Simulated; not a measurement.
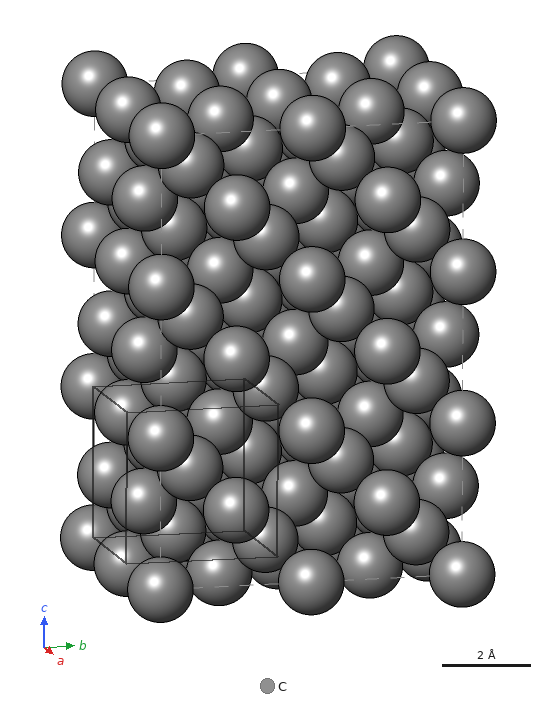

An orthographic space-filling view of the structure, slightly off an axis. Solid lines give the drawn cell (a repeat of the simulation cell), repeated here 2×2×3 times.

C, a = 3.52 Å, b = 3.52 Å, c = 3.52 Å, α = 89.14°, β = 89.14°, γ = 89.14°.

Results below were computed with DFT, r2SCAN, plane waves, PAW; the settings were a kinetic-energy cutoff of 500 eV, k-points about 0.31 Å⁻¹ apart, no spin polarisation.

Q: What does the calculation say: metal or gapped?

A: An insulator at this level, with a gap of 4.43 eV, indirect; the smallest direct gap is 5.50 eV.

Q: Estimate ε∞.

A: ε∞ averages 5.7.

The structure was taken from a structure type filled with this element by a generator (whether the element takes this form wasn't checked). The cell was then strained or its atoms displaced on purpose. The program was used for an electronic-structure calculation on it.

Timing: the run behind this (2 atoms in its input) needed 10 s of wall time on 2 threads of AMD EPYC 7R13 (Zen 3), with a peak memory of 0.62 GiB. The host was shared, and the program was a development build.
